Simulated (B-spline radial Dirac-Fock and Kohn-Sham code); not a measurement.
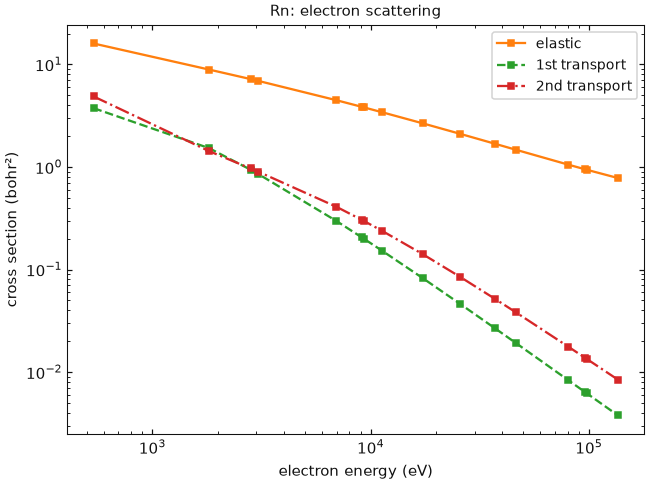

Integrated elastic and transport cross sections for electrons against energy. Species: atomic Rn. Method: Dirac partial waves in the static Dirac–Fock field with Furness–McCarthy exchange, no polarisation or absorption (computed with a B-spline radial code).

What are the elastic and first transport cross sections at 3.05 keV?

Answer. 6.92 and 0.857 bohr².

Why does the transport cross section fall faster?

Answer. It weights each event by 1 − cos θ, and fast electrons are deflected by small angles: at 136 keV it is 210 times smaller than the elastic one.
